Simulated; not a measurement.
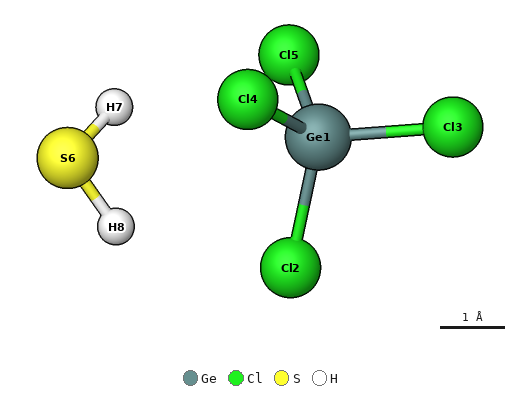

*The structure as given in the input (ball-and-stick view, seen at a tilt; atoms are numbered from 1 in the order of the input). Sticks mark near contacts.*

Bond lengths as drawn: Cl–Ge 2.16 to 2.17 Å and H–S 1.36 Å.

# Run report: GeH2SCl4, nudged elastic band

- system: GeH2SCl4
- method: RKS BLYP-D4/def2-SVP

It belongs to a series of runs on one base structure; here: band between the two ends. Figures and captions count atoms from 1; the log counts them from 0 in places.

### Log
```
Engine: dft, aarch64-unknown-linux-gnu
Functional definition: BLYP
  parameter beta = 0.0042
  parameter a = 0.04918
  parameter b = 0.132
  parameter c = 0.2533
  parameter d = 0.349
  exchange = b88_x(beta = beta)
  correlation = lyp_c(a = a, b = b, c = c, d = d)
1452 factors; their error is unknown
mean field evaluation 1: about -117453.8353 eV, gradient 3.3e1 eV
mean field evaluation 2: about -117450.0837 eV, gradient 5.5e1 eV
mean field evaluation 4: about -117455.8569 eV, gradient 1.0e0 eV
mean field evaluation 8: about -117455.7647 eV, gradient 2.6e-2 eV
mean field -117455.76466888 eV, -4316.4197372044 hartree, gradient 2.1e-5 eV, S^2 0.000000; 0 other end points of the search recorded, 0 dependent functions left out
the calculation of the forces begins
reference -117455.76502894 eV, -4316.4197504364 hartree; 59, 59 occupied and 73, 73 virtual orbitals, 1452 factors
1452 factors; their error is unknown
mean field evaluation 16: about -117453.7526 eV, gradient 3.2e1 eV
mean field -117455.56719402 eV, -4316.4124801372 hartree, gradient 4.4e-5 eV, S^2 0.000000; 0 other end points of the search recorded, 0 dependent functions left out
[... from here on the field's lines of each further geometry are left out, up to the last ...]
NEB iter   1: max|band force component| = 1.150e1 eV/Å  barrier→ = 3.4467 eV  barrier← = 3.2693 eV  Δτ_max = 0.2000 Å  (349 SCF iters)
NEB iter   2: max|band force component| = 3.993e0 eV/Å  barrier→ = 1.8430 eV  barrier← = 1.6656 eV  Δτ_max = 0.2000 Å  (250 SCF iters)
NEB iter   3: max|band force component| = 1.971e0 eV/Å  barrier→ = 1.4494 eV  barrier← = 1.2721 eV  Δτ_max = 0.2000 Å  (230 SCF iters)
NEB iter   4: max|band force component| = 1.347e0 eV/Å  barrier→ = 1.2970 eV  barrier← = 1.1197 eV  Δτ_max = 0.1973 Å  (230 SCF iters)
NEB iter   5: max|band force component| = 6.884e-1 eV/Å  barrier→ = 1.2477 eV  barrier← = 1.0704 eV  Δτ_max = 0.2000 Å  (229 SCF iters)
NEB iter   6: max|band force component| = 1.138e0 eV/Å  barrier→ = 1.3743 eV  barrier← = 1.1970 eV  Δτ_max = 0.1021 Å  (231 SCF iters)
NEB iter   7: max|band force component| = 6.893e-1 eV/Å  barrier→ = 1.3243 eV  barrier← = 1.1470 eV  Δτ_max = 0.1021 Å  (230 SCF iters)
NEB iter   8: max|band force component| = 1.104e0 eV/Å  barrier→ = 1.2001 eV  barrier← = 1.0227 eV  Δτ_max = 0.0504 Å  (221 SCF iters)
NEB iter   9: max|band force component| = 6.999e-1 eV/Å  barrier→ = 1.1393 eV  barrier← = 0.9620 eV  Δτ_max = 0.0504 Å  (203 SCF iters)
NEB iter  10: max|band force component| = 2.906e-1 eV/Å  barrier→ = 1.1071 eV  barrier← = 0.9298 eV  Δτ_max = 0.1011 Å  (200 SCF iters)
NEB iter  11: max|band force component| = 2.486e-1 eV/Å  barrier→ = 1.1177 eV  barrier← = 0.9404 eV  Δτ_max = 0.1007 Å  (208 SCF iters)
NEB iter  12: max|band force component| = 1.923e-1 eV/Å  barrier→ = 1.1412 eV  barrier← = 0.9639 eV  Δτ_max = 0.0998 Å  (204 SCF iters)
NEB iter  13: max|band force component| = 1.102e-1 eV/Å  barrier→ = 1.1465 eV  barrier← = 0.9692 eV  Δτ_max = 0.0900 Å  (208 SCF iters)
NEB iter  14: max|band force component| = 7.038e-2 eV/Å  barrier→ = 1.1363 eV  barrier← = 0.9590 eV  Δτ_max = 0.0954 Å  (205 SCF iters)
NEB iter  15: max|band force component| = 2.631e-1 eV/Å  barrier→ = 1.1100 eV  barrier← = 0.9327 eV  Δτ_max = 0.0473 Å  (200 SCF iters)
NEB iter  16: max|band force component| = 1.023e-1 eV/Å  barrier→ = 1.1048 eV  barrier← = 0.9275 eV  Δτ_max = 0.0967 Å  (202 SCF iters)
NEB iter  17: max|band force component| = 2.415e-1 eV/Å  barrier→ = 1.1176 eV  barrier← = 0.9403 eV  Δτ_max = 0.0478 Å  (207 SCF iters)
NEB iter  18: max|band force component| = 8.457e-2 eV/Å  barrier→ = 1.1211 eV  barrier← = 0.9438 eV  Δτ_max = 0.0436 Å  (202 SCF iters)
NEB iter  19: max|band force component| = 8.503e-2 eV/Å  barrier→ = 1.1114 eV  barrier← = 0.9341 eV  Δτ_max = 0.0218 Å  (190 SCF iters)
NEB iter  20: max|band force component| = 5.472e-2 eV/Å  barrier→ = 1.1018 eV  barrier← = 0.9245 eV  Δτ_max = 0.0110 Å  (190 SCF iters)
the calculation of the forces begins
reference -117455.57403190 eV, -4316.4127314249 hartree; 59, 59 occupied and 73, 73 virtual orbitals, 1452 factors
1452 factors; their error is unknown
mean field evaluation 1216: about -117454.6630 eV, gradient 1.9e0 eV
mean field -117454.57935916 eV, -4316.3761778758 hartree, gradient 1.7e-5 eV, S^2 0.000000; 1 other end points of the search recorded, 0 dependent functions left out
the calculation of the forces begins
reference -117454.57971207 eV, -4316.3761908450 hartree; 59, 59 occupied and 73, 73 virtual orbitals, 1452 factors
NEB iter  21: max|band force component| = 3.171e-2 eV/Å  barrier→ = 1.1005 eV  barrier← = 0.9232 eV  Δτ_max = 0.0000 Å  (387 SCF iters)
```

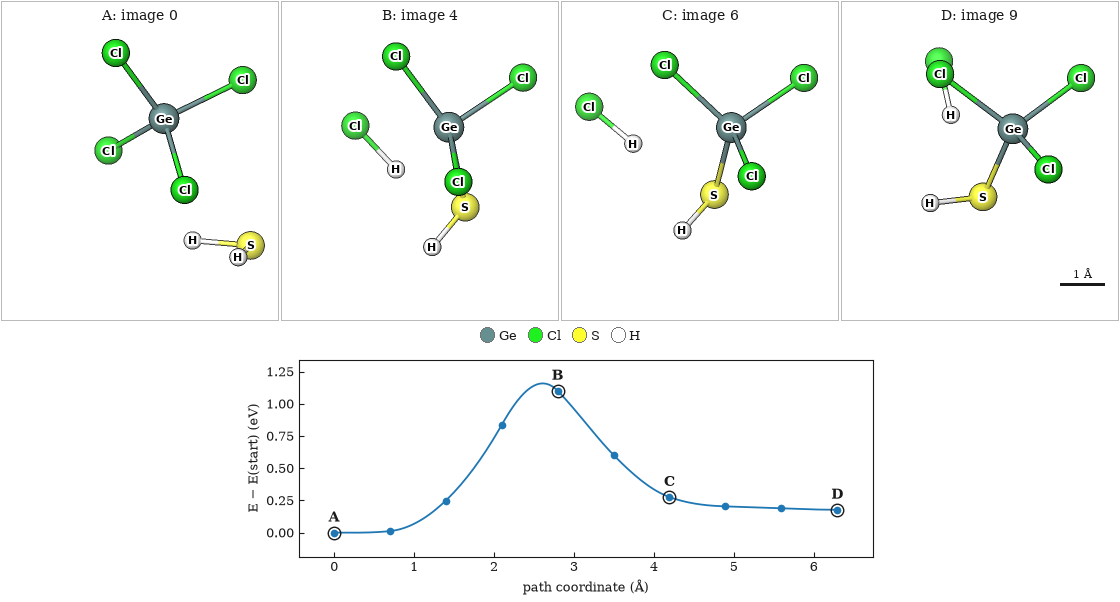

*Images of the last band (counted from 0; ball-and-stick, seen at a tilt) above the energy along the path; the line is a cubic interpolation that uses the forces.*

The highest image is number 4, 1.100 eV above the start and 0.923 eV above the end; the end lies 0.177 eV above the start. The path is 6.30 Å long. The band converged in 21 iterations.

```
Total energy: -117455.40478140 eV, -4316.4065115837 hartree
Atom 0 at    -0.427004     0.024888    -0.273186 Å, force    -0.180107    -0.003108    -0.196057 eV/Å
Atom 1 at    -0.086452     0.013386     2.574323 Å, force    -0.084881     0.032712     0.319893 eV/Å
Atom 2 at     1.768965    -0.219433    -0.205939 Å, force    -0.174375    -0.021961     0.136693 eV/Å
Atom 3 at    -0.586803     2.082175    -0.991815 Å, force    -0.005626     0.028793    -0.115654 eV/Å
Atom 4 at    -0.886409    -1.661040    -1.605578 Å, force    -0.001804    -0.026236    -0.192402 eV/Å
Atom 5 at    -2.631806     0.069048     0.707499 Å, force     0.091182    -0.011976    -0.121605 eV/Å
Atom 6 at    -2.765511    -1.286096     0.816887 Å, force     0.041760    -0.010713    -0.040358 eV/Å
Atom 7 at    -1.434380     0.104273     2.210409 Å, force     0.313850     0.012490     0.209490 eV/Å
Dipole moment:    -0.377319    -0.161763     0.218822 e Å
this run last wrote the band of iteration 21 to [file]
```

### The last band as extended XYZ (Å, eV, eV/Å)
```
8
Properties=species:S:1:pos:R:3:forces:R:3 image=0 energy=-117456.50489
Ge    0.3837    0.0594   -0.1234    0.0012   0.0006  -0.0004
Cl    0.3888   -0.0032    2.0483   -0.0009  -0.0013   0.0009
Cl    2.4382   -0.0196   -0.8103   -0.0003   0.0006  -0.0005
Cl   -0.5370    1.8755   -0.8374    0.0007   0.0003   0.0000
Cl   -0.6580   -1.6858   -0.8943    0.0000  -0.0005  -0.0006
S    -3.4582    0.0899    1.2165   -0.0014   0.0009  -0.0001
H    -3.0900   -0.9918    0.4750    0.0008  -0.0010   0.0029
H    -2.5168   -0.1972    2.1582   -0.0002   0.0004  -0.0021
8
Properties=species:S:1:pos:R:3:forces:R:3 image=1 energy=-117456.49304
Ge    0.3177    0.0541   -0.1418    0.0350  -0.0009  -0.0074
Cl    0.2545   -0.1558    2.0258    0.0150  -0.0103  -0.0128
Cl    2.4055   -0.0376   -0.7173    0.0298   0.0123  -0.0293
Cl   -0.5030    1.9541   -0.7572    0.0078  -0.0071   0.0090
Cl   -0.7100   -1.5975   -1.1036    0.0143  -0.0038   0.0211
S    -3.3791    0.0254    1.0658   -0.0477  -0.0026   0.0179
H    -2.9966   -1.2581    0.8172   -0.0184   0.0072  -0.0047
H    -2.4384    0.1426    2.0437   -0.0359   0.0052   0.0061
8
Properties=species:S:1:pos:R:3:forces:R:3 image=2 energy=-117456.25576
Ge    0.0580    0.0588   -0.0930    0.2409   0.0095  -0.0039
Cl    0.1462   -0.0850    2.1215    0.0880  -0.0662  -0.1650
Cl    2.1818   -0.1348   -0.5038    0.2096   0.0457  -0.1748
Cl   -0.5591    2.0072   -0.8242    0.0321  -0.0321   0.0763
Cl   -0.8219   -1.5681   -1.2623    0.0365   0.0161   0.1757
S    -3.0244    0.0464    0.9388   -0.2674  -0.0094   0.0688
H    -2.8594   -1.3033    0.8521   -0.0719   0.0092   0.0181
H    -2.1706    0.1059    2.0035   -0.2678   0.0271   0.0048
8
Properties=species:S:1:pos:R:3:forces:R:3 image=3 energy=-117455.66843
Ge   -0.2242    0.0420   -0.0901    0.3518   0.0209   0.3202
Cl    0.0558   -0.0087    2.3084    0.2680  -0.0413  -0.4801
Cl    1.9384   -0.1984   -0.3083    0.2911   0.0021  -0.2082
Cl   -0.5925    2.0400   -0.9203    0.0051  -0.0829   0.1148
Cl   -0.8730   -1.5912   -1.4582   -0.0127   0.1154   0.2658
S    -2.7199    0.0623    0.8577   -0.1765   0.0194   0.2458
H    -2.7794   -1.3004    0.8412   -0.0350  -0.0088   0.0686
H    -1.8546    0.0817    2.0021   -0.6918  -0.0249  -0.3270
8
Properties=species:S:1:pos:R:3:forces:R:3 image=4 energy=-117455.40443
Ge   -0.4270    0.0249   -0.2732   -0.1801  -0.0031  -0.1961
Cl   -0.0865    0.0134    2.5743   -0.0849   0.0327   0.3199
Cl    1.7690   -0.2194   -0.2059   -0.1744  -0.0220   0.1367
Cl   -0.5868    2.0822   -0.9918   -0.0056   0.0288  -0.1157
Cl   -0.8864   -1.6610   -1.6056   -0.0018  -0.0262  -0.1924
S    -2.6318    0.0690    0.7075    0.0912  -0.0120  -0.1216
H    -2.7655   -1.2861    0.8169    0.0418  -0.0107  -0.0404
H    -1.4344    0.1043    2.2104    0.3139   0.0125   0.2095
8
Properties=species:S:1:pos:R:3:forces:R:3 image=5 energy=-117455.90268
Ge   -0.5484    0.0269   -0.4856   -0.1058  -0.0036  -0.1903
Cl   -0.0599    0.0399    2.9583    0.0228   0.0292   0.3714
Cl    1.5662   -0.2638   -0.0272   -0.1819  -0.0486   0.1611
Cl   -0.6201    2.0845   -1.1904   -0.0217  -0.0011  -0.1887
Cl   -0.9188   -1.6125   -1.8780   -0.0243   0.0387  -0.2436
S    -2.5372    0.0454    0.6805    0.0827   0.0146  -0.0414
H    -2.6688   -1.3100    0.7737    0.0816  -0.0462  -0.0372
H    -1.2624    0.1168    2.4012    0.1466   0.0170   0.1687
8
Properties=species:S:1:pos:R:3:forces:R:3 image=6 energy=-117456.22907
Ge   -0.6213    0.0285   -0.6511   -0.0257  -0.0003  -0.0497
Cl   -0.0993    0.1022    3.3496   -0.0135   0.0190   0.1506
Cl    1.3506   -0.3343    0.1770   -0.0940  -0.0294   0.0569
Cl   -0.6154    2.0507   -1.4387   -0.0027  -0.0121  -0.0984
Cl   -0.9232   -1.5186   -2.1525   -0.0120   0.0415  -0.1077
S    -2.4636    0.0134    0.6716    0.0304  -0.0108   0.0052
H    -2.5370   -1.3492    0.7325    0.0515  -0.0132  -0.0143
H    -1.1403    0.1345    2.5442    0.0661   0.0054   0.0574
8
Properties=species:S:1:pos:R:3:forces:R:3 image=7 energy=-117456.30136
Ge   -0.6604   -0.0195   -0.7358   -0.0023  -0.0011  -0.0040
Cl   -0.1977    0.3929    3.5439   -0.0041   0.0094   0.0047
Cl    1.1824   -0.6066    0.2463   -0.0061  -0.0098   0.0014
Cl   -0.5309    2.0495   -1.3696    0.0025   0.0002   0.0024
Cl   -0.9324   -1.3227   -2.4575   -0.0017   0.0071  -0.0108
S    -2.4601   -0.1359    0.6227    0.0003  -0.0027  -0.0008
H    -2.3429   -1.4886    0.7741    0.0073  -0.0074   0.0025
H    -1.1074    0.2580    2.6084    0.0041   0.0043   0.0046
8
Properties=species:S:1:pos:R:3:forces:R:3 image=8 energy=-117456.31691
Ge   -0.6537   -0.0716   -0.6909   -0.0012  -0.0018   0.0023
Cl   -0.2367    0.7477    3.3670    0.0005   0.0119  -0.0065
Cl    1.1242   -0.8736    0.2593   -0.0023  -0.0095  -0.0006
Cl   -0.4413    2.0544   -1.0472    0.0025   0.0001   0.0107
Cl   -0.9067   -1.1091   -2.5881   -0.0008   0.0072  -0.0046
S    -2.4888   -0.3178    0.6027   -0.0003  -0.0052  -0.0008
H    -2.2623   -1.6536    0.7784    0.0028  -0.0060   0.0011
H    -1.1842    0.3508    2.5514   -0.0012   0.0033  -0.0017
8
Properties=species:S:1:pos:R:3:forces:R:3 image=9 energy=-117456.32759
Ge   -0.6483   -0.1278   -0.6480   -0.0056   0.0014   0.0020
Cl   -0.3045    1.0241    3.1517    0.0065   0.0024   0.0031
Cl    1.0529   -1.1463    0.2365    0.0000  -0.0011   0.0024
Cl   -0.3358    2.0132   -0.7329   -0.0012  -0.0026   0.0000
Cl   -0.8865   -0.8794   -2.6776   -0.0020   0.0020   0.0018
S    -2.5130   -0.4895    0.5800    0.0140  -0.0086  -0.0028
H    -2.1320   -1.7689    0.8721   -0.0038   0.0082  -0.0021
H    -1.2823    0.5017    2.4509   -0.0078  -0.0016  -0.0045
```

The run was set up as follows.

### Input file
```yaml
crystal:
  periodic: [false, false, false]
  atoms:
    - { symbol: Ge, position_ang: [0.383739, 0.059443, -0.123378] }
    - { symbol: Cl, position_ang: [0.38881, -0.003222, 2.048333] }
    - { symbol: Cl, position_ang: [2.438176, -0.019595, -0.810335] }
    - { symbol: Cl, position_ang: [-0.537017, 1.875467, -0.837375] }
    - { symbol: Cl, position_ang: [-0.658026, -1.685811, -0.894292] }
    - { symbol: S, position_ang: [-3.458225, 0.089923, 1.216463] }
    - { symbol: H, position_ang: [-3.090024, -0.99177, 0.474977] }
    - { symbol: H, position_ang: [-2.516832, -0.197234, 2.158208] }
basis:
  gaussian: { orbitals: def2-SVP }
hamiltonian:
  xc: blyp
  dispersion: d4
neb:
  order_check: false
  images: 8
  f_tol: 0.05
  max_iterations: 60
  climbing: false
  final_atoms:
    - { symbol: Ge, position_ang: [-0.64832083, -0.12778708, -0.64801348] }
    - { symbol: Cl, position_ang: [-0.30446122, 1.02409195, 3.15166007] }
    - { symbol: Cl, position_ang: [1.05292599, -1.14625133, 0.23651501] }
    - { symbol: Cl, position_ang: [-0.33577105, 2.01319854, -0.7328794] }
    - { symbol: Cl, position_ang: [-0.88648501, -0.87937327, -2.67764925] }
    - { symbol: S, position_ang: [-2.51296778, -0.48954778, 0.57996869] }
    - { symbol: H, position_ang: [-2.13198805, -1.76884995, 0.87209257] }
    - { symbol: H, position_ang: [-1.28233105, 0.50171993, 2.45090681] }
  initial_path:
    images:
      - { positions_ang: [[0.383739, 0.059443, -0.123378], [0.38881, -0.003222, 2.048333], [2.438176, -0.019595, -0.810335], [-0.537017, 1.875467, -0.837375], [-0.658026, -1.685811, -0.894292], [-3.458225, 0.089923, 1.216463], [-3.090024, -0.99177, 0.474977], [-2.516832, -0.197234, 2.158208]] }
      - { positions_ang: [[0.29960031, 0.04707423, -0.09320146], [0.29605051, -0.00586976, 2.16695356], [2.36483343, -0.01276179, -0.78566385], [-0.64713256, 1.86307731, -0.81289479], [-0.74043141, -1.71189453, -0.86308059], [-3.22864758, 0.06897009, 1.12050569], [-3.10765882, -0.96515583, 0.36418437], [-2.28601288, -0.15623872, 2.13579807]] }
      - { positions_ang: [[0.21546163, 0.03470545, -0.06302492], [0.20329102, -0.00851753, 2.28557412], [2.29149086, -0.00592859, -0.76099269], [-0.75724812, 1.85068762, -0.78841457], [-0.82283683, -1.73797806, -0.83186917], [-2.99907016, 0.04801719, 1.02454837], [-3.12529364, -0.93854166, 0.25339173], [-2.05519376, -0.11524344, 2.11338814]] }
      - { positions_ang: [[0.13132294, 0.02233668, -0.03284839], [0.11053153, -0.01116529, 2.40419467], [2.21814829, 0.00090462, -0.73632154], [-0.86736368, 1.83829793, -0.76393436], [-0.90524224, -1.76406159, -0.80065776], [-2.76949274, 0.02706428, 0.92859106], [-3.14292846, -0.91192749, 0.1425991], [-1.82437464, -0.07424815, 2.09097821]] }
      - { positions_ang: [[0.04718426, 0.00996791, -0.00267185], [0.01777204, -0.01381305, 2.52281523], [2.14480571, 0.00773783, -0.71165038], [-0.97747924, 1.82590825, -0.73945415], [-0.98764766, -1.79014511, -0.76944634], [-2.53991532, 0.00611138, 0.83263374], [-3.16056328, -0.88531332, 0.03180646], [-1.59355552, -0.03325287, 2.06856829]] }
      - { positions_ang: [[-0.06748905, -0.01083544, -0.06096468], [-0.0592581, 0.10033294, 2.64540713], [1.99088905, -0.11744621, -0.59533372], [-0.95511858, 1.84121175, -0.72784353], [-1.01303199, -1.70054092, -0.96759715], [-2.43488674, -0.05827426, 0.76191215], [-3.05411484, -0.97165554, 0.07593041], [-1.45638875, 0.04440868, 2.10109038]] }
      - { positions_ang: [[-0.212697, -0.04007335, -0.20772688], [-0.12055888, 0.33127269, 2.77197036], [1.75639828, -0.37464749, -0.38737154], [-0.8002817, 1.88420845, -0.7291025], [-0.98139525, -1.49524901, -1.39511017], [-2.454407, -0.16609264, 0.71642628], [-2.82358314, -1.17095414, 0.27497095], [-1.41287432, 0.15873649, 2.18854448]] }
      - { positions_ang: [[-0.35790494, -0.06931126, -0.35448908], [-0.18185966, 0.56221245, 2.8985336], [1.52190752, -0.63184877, -0.17940936], [-0.64544481, 1.92720514, -0.73036146], [-0.9497585, -1.2899571, -1.8226232], [-2.47392726, -0.27391102, 0.67094042], [-2.59305145, -1.37025274, 0.47401149], [-1.3693599, 0.2730643, 2.27599859]] }
      - { positions_ang: [[-0.50311289, -0.09854917, -0.50125128], [-0.24316044, 0.7931522, 3.02509683], [1.28741675, -0.88905005, 0.02855283], [-0.49060793, 1.97020184, -0.73162043], [-0.91812175, -1.08466518, -2.25013623], [-2.49344752, -0.3817294, 0.62545455], [-2.36251975, -1.56955135, 0.67305203], [-1.32584547, 0.38739211, 2.3634527]] }
      - { positions_ang: [[-0.64832083, -0.12778708, -0.64801348], [-0.30446122, 1.02409195, 3.15166007], [1.05292599, -1.14625133, 0.23651501], [-0.33577105, 2.01319854, -0.7328794], [-0.88648501, -0.87937327, -2.67764925], [-2.51296778, -0.48954778, 0.57996869], [-2.13198805, -1.76884995, 0.87209257], [-1.28233105, 0.50171993, 2.45090681]] }
```

Launched with:
```bash
dft run input.yaml --threads 4 --pin off --max-ram 5120MiB --backend cpu --events-out ev --progress --plain --runs-dir out
```

### Summary

```csv
quantity,value
outcome,converged
"highest image above the start",1.101 eV
"highest image above the end",0.923 eV
hardware,"4 threads of Arm Neoverse V1, 24 GiB of memory available, shared host"
wall time,4.9 min (CPU time 18 min)
peak memory,0.23 GiB
```

Whether the highest image is a saddle point, and of what order, was not checked.
